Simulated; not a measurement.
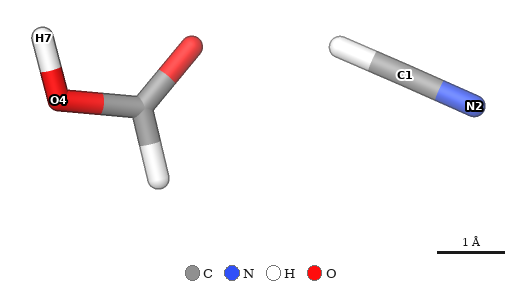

This is the input geometry for a relaxation of C2H3NO2 (coarse preliminary run). The picture is a stick view, seen face on.

Computed with an electronic-structure code, RKS PBE-D4/def2-SVP.

Input
```yaml
crystal:
  periodic: [false, false, false]
  atoms:
    - {symbol: C, position_ang: [-0.054300, 0.146900, -2.686000]}
    - {symbol: N, position_ang: [0.342800, -0.180800, -3.702300]}
    - {symbol: H, position_ang: [-0.408500, 0.449600, -1.733300]}
    - {symbol: O, position_ang: [0.242500, -0.062400, 2.547600]}
    - {symbol: C, position_ang: [0.033200, -0.307000, 1.271300]}
    - {symbol: O, position_ang: [-0.479100, 0.442700, 0.493000]}
    - {symbol: H, position_ang: [-0.078400, 0.822400, 2.795300]}
    - {symbol: H, position_ang: [0.401800, -1.311400, 1.014500]}
basis:
  gaussian: {orbitals: def2-SVP}
hamiltonian: {xc: pbe, dispersion: d4}
relax: {f_tol: 0.03, max_steps: 250}
```

Launched with:
```bash
dft run in.yaml --threads 4 --pin off --events-out ev --progress --plain --max-ram 9574MiB
```

Predict the outcome.

The largest move after the best rigid fit is that of H3, 0.36 Å. Largest moves by element: H 0.36 Å, N 0.34 Å, O 0.31 Å, C 0.08 Å. Near-neighbour distances that change, for instance: C1–H3 1.061 → 1.100 Å, C1–N2 1.139 → 1.168 Å, O4–C5 1.316 → 1.338 Å, C5–O6 1.196 → 1.216 Å. Among the angles between lasting bonds that change: C5–O4–H7 111.3° → 106.8°. Over 9 accepted moves (11 points after the start) the energy falls by 3.60 kcal/mol. The largest force component goes from 3.2 to 0.02 eV/Å. The line search rejected the trial steps at points 5, 10 of the run, counted from 0.

History of the run:

| step | E − E(0), kcal/mol | largest force component, eV/Å | note |
| --- | --- | --- | --- |
| 0 | 0.00 | 3.2433 |  |
| 1 | -3.06 | 1.1368 |  |
| 2 | -3.24 | 1.1688 |  |
| 3 | -3.44 | 0.4350 |  |
| 4 | -3.55 | 0.1174 |  |
| 5 | -3.55 | 0.1062 | rejected |
| 6 | -3.56 | 0.0688 |  |
| 7 | -3.58 | 0.0934 |  |
| 8 | -3.59 | 0.0577 |  |
| 9 | -3.60 | 0.0752 |  |
| 10 | -3.60 | 0.0634 | rejected |
| 11 | -3.60 | 0.0198 |  |

Final geometry:

```xyz
8

C    -0.0575    0.1256   -2.6341
N     0.0244   -0.0893   -3.7795
H    -0.1288    0.3182   -1.5531
O     0.0493   -0.0867    2.5703
C     0.1087   -0.2949    1.2500
O    -0.1949    0.5240    0.4046
H    -0.2788    0.8333    2.6984
H     0.4776   -1.3303    1.0435
```

The end point in the same view:

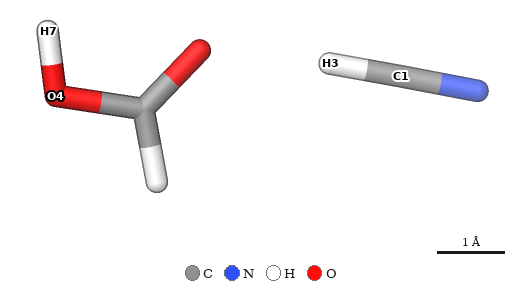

Limits of the set-up: the start holds two separate molecules, 2.2 Å apart at their closest, whose relative position is a soft coordinate.

The run behind this (8 atoms in its input) took 3 s of wall time on 4 threads of AMD EPYC 9R45. The host was shared, so the time is rough. The program was a development build.
